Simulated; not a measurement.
# CuMoO$_{2}$: single-point calculation (part 1 of 2)

System: CuMoO$_{2}$ (4 atoms in the cell).
Method: DFT LDA+U, scalar-relativistic, plane waves, PAW, Ueff = 3 eV on Mo atom 2 d, spin-polarised.

The structure was built on a prototype by a generator; it need not be a known phase. It belongs to a series of runs on one base structure; here: ferromagnetic start, free, natural orbitals of the symmetric run filled by rank. Figures and captions count atoms from 1; the log counts them from 0 in places.

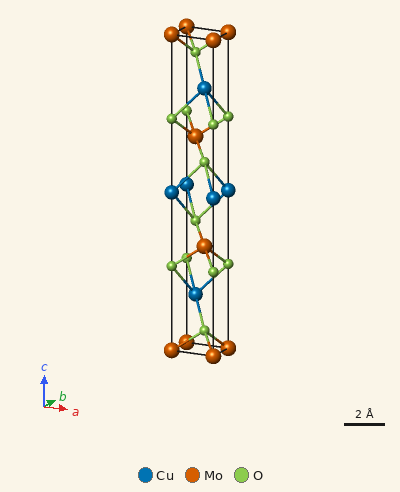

*The input geometry (ball-and-stick view of the cell 3 times as large as that of the calculation, set on its symmetry axes, seen slightly off an axis). An atom can appear more than once, as a periodic image.*

Key numbers

```tsv
quantity	value
outcome	converged
space group (tolerance 0.01 Å)	R-3m (166)
electrons treated	45
free energy	−12507.2252 eV
Fermi energy	15.547 eV
gap on the k-point mesh	none (metallic)
net moment of the cell	−1.00 μB
integrated absolute moment	1.56 μB
pressure	7.90 GPa
largest force (length of the vector)	2.080 eV/Å
hardware	2 threads of Arm Neoverse V1, 16 GiB of memory available, shared host
wall time	24 s (CPU time 46 s)
peak memory	0.54 GiB
```

The program warns: the typed occupations were not kept; the occupation matrices lower the symmetry. The cell is under a pressure of 7.9 GPa at this level, so it is not at its equilibrium volume.

Input
```yaml
crystal:
  lattice:
    - [1.50094674, 0.866572, 5.44900941]
    - [-1.50094674, 0.866572, 5.44900941]
    - [0.0, -1.733144, 5.44900941]
  atoms:
    - { symbol: Cu, position: [0.5, 0.5, 0.5] }
    - { symbol: Mo, position: [0.0, 0.0, 0.0], spin: 3.0 }
    - { symbol: O, position: [0.2667, 0.2667, 0.2667] }
    - { symbol: O, position: [0.7333, 0.7333, 0.7333] }
basis:
  ecutwfc: 420
  ecutrho_ratio: 4
kpoints:
  mp_grid: { grid: [7, 7, 7] }
hamiltonian:
  xc: lda
  hubbard:
    sites:
      - { site: 1, l: d, u_eff: 3.0, starting_ns: [{ spin: up, occupation_matrix: s1up }, { spin: down, occupation_matrix: s1down }] }
    double_counting: amf
    occupation_matrices:
      s1up:
        matrix:
          - [0.97, 0.0, 0.0, 0.0, 0.0]
          - [0.0, 0.64361, 0.0, 0.0, -0.45115]
          - [0.0, 0.0, 0.64414, -0.45098, 0.0]
          - [0.0, 0.0, -0.45098, 0.34586, 0.0]
          - [0.0, -0.45115, 0.0, 0.0, 0.34639]
      s1down:
        matrix:
          - [0.02, 0.0, 0.0, 0.0, 0.0]
          - [0.0, 0.02, 0.0, 0.0, 0.0]
          - [0.0, 0.0, 0.02, 0.0, 0.0]
          - [0.0, 0.0, 0.0, 0.02, 0.0]
          - [0.0, 0.0, 0.0, 0.0, 0.02]
    ns_hold: { iters: 10 }
scf:
  occupations: { method: gaussian, width: 0.05 }
  lower_state_search: "off"
  max_iter: 150
output:
  forces: true
  stress: true
  eigenvalues: true
  populations: true
  hubbard: { sites: [{ site: 1, l: d }] }
  write_density: true
  write_potential: true
  elf: true
  volumetric_format: npy
magnetization:
  spin_polarized: true
```

Command:
```bash
dft run input.yaml --threads 2 --pin off --max-ram 3072MiB --backend cpu --events-out ev --progress --plain --runs-dir out
```

Log
```
Warning: crystal.symmetry: narrowed to the stabiliser of the occupation matrices — unitary ops 12 → 4; lowered by the specified shell (site 1, l: d); largest admitted image defect 2.2e-16, smallest excluded 4.0e-4 — at a rounding scale rather than a splitting's, so precision (not physics) most likely lowered the group: (i) a fixed point transcribed at too few decimals — re-emit the block at full precision (to 7 decimals or more, rounded to nearest) from a symmetrised source (a converged report's `n_mat` / `n_mat_spinor`) (of a frozen-density pass: in the run whose state it reads); (ii) an ideal-frame block (an integer orbital projector, an idealised texture) on a cell whose axes stand turned off the Cartesian frame, by the skew part of `crystal.lattice` components quoted to fewer than ~8 significant digits (a pasted vc-relax cell, a converted CIF) or by a rigid turn of the whole cell — no re-emission of the block helps: idealise the lattice (type its vectors, and each `position_ang` with them, on the ideal axes at full precision, or, with the positions in fractional coordinates, give it by lengths and angles where the standard orientation, in which the cell is then laid, is the block's frame; more digits alone cure only the first) (of a frozen-density pass: in the run whose state it reads); (iii) or the lowering is deliberate and this small, and then it is physics — the group the occupation matrices admit
basis.fft_grid_basis auto: the FFT boxes are laid along the combinations [[1, -1, 0], [0, 1, 0], [0, -1, 1]] of the cell's own vectors, 3.002, 5.718 and 3.002 Å long. The dense box has 24×40×24 points. Along the cell's own vectors, as sized, it would have 40×40×40, 2.78 times as many. Of the 12 symmetry operations that the crystal satisfies within crystal.symmetry.tolerance (time reversal apart; of a slab, those that keep its plane) the dense box along the cell's own vectors carries 12, and the one as laid loses 8 of those. basis.fft_grid_basis: typed keeps the cell's own vectors: state it where this run's energies or levels are differenced outside the engine with another run's, or held beside a run that keeps those vectors. Those combinations have planes normal to reciprocal vector 3, as the cell's own vectors have. Each planar average written beside output.write_density, output.write_potential has a row for each plane of the box: 24. The volumetric files lie along those combinations, not along the cell's own vectors: a cube or XSF file states them, and fields.json those of NumPy files.
Cu: projections on atomic orbitals take those of the free atom [Ne] 3s2 3p6 3d10 4s1, of charge +0.00 (hamiltonian.pseudopotentials.projection_atoms); the dataset's partial waves leave at most 2.0e-6 of an orbital's norm unspanned inside its sphere
Mo: projections on atomic orbitals take those of the free atom [Ar 3d10] 4s2 4p6 4d5 5s1, of charge +0.00 (hamiltonian.pseudopotentials.projection_atoms); the dataset's partial waves leave at most 6.0e-6 of an orbital's norm unspanned inside its sphere
O: projections on atomic orbitals take those of the free atom [He] 2s2 2p4, of charge +0.00 (hamiltonian.pseudopotentials.projection_atoms); the dataset's partial waves leave at most 1.9e-8 of an orbital's norm unspanned inside its sphere
Engine: dft, aarch64-unknown-linux-gnu
Pseudopotentials: kind: paw
Pseudopotential: Cu, paw, valence charge 19, recommended cutoff 420 eV (normal), Cu.paw
Pseudopotential: Mo, paw, valence charge 14, recommended cutoff 420 eV (normal), Mo.paw
Pseudopotential: O, paw, valence charge 6, recommended cutoff 420 eV (normal), O.paw
Functional definition: SPW92
  exchange = slater_x
  correlation = pw_c
Crystal: 4 atoms, lattice volume = 42.524 Å³
Basis set: ecut = 420 eV, 799 PW (Γ), FFT grids on a1−a2, a2, −a2+a3
Bands: 29, of which v1, the nominal top of the filled ones, is band 23 counted from 1 (22 counted from 0)
Symmetry: 4 space group operations
k-points: 100 of 343
Non-local potential: Cu, projectors of the file, l = 0: 3, l = 1: 2, l = 2: 3, l = 3: 1
Non-local potential: Mo, projectors of the file, l = 0: 3, l = 1: 2, l = 2: 2, l = 3: 1
Non-local potential: O, projectors of the file, l = 0: 2, l = 1: 2, l = 2: 1
PAW form: soft (Blöchl's): semilocal exchange-correlation on the pseudo side does not see the compensation charge
PAW frozen core: Cu, regenerated for the run's functional, and the local potential with it (the file was generated under x = pbe(κ = 0.804, μ = 0.2195149727645171), c = pbe(β = 0.06672455060314922))
PAW frozen core: Mo, regenerated for the run's functional, and the local potential with it (the file was generated under x = pbe(κ = 0.804, μ = 0.2195149727645171), c = pbe(β = 0.06672455060314922))
PAW frozen core: O, regenerated for the run's functional, and the local potential with it (the file was generated under x = pbe(κ = 0.804, μ = 0.2195149727645171), c = pbe(β = 0.06672455060314922))
PAW one-centre angular grid: Cu, 590 points (default); XC on 64 Gauss nodes
PAW one-centre angular grid: Mo, 590 points (default); XC on 64 Gauss nodes
PAW one-centre angular grid: O, 110 points (default); XC on 64 Gauss nodes
Initial density: superposition of atomic densities (chi_scale 0.1, normalization cell, long waves kept (reshape's long-wave potential 0.26 eV rms))
Starting moments: Σ|m| = 3 μB on 1 of 4 sites
Initial wavefunctions: pseudopotential atomic-orbital guess
Functional: x = slater, c = lda
```
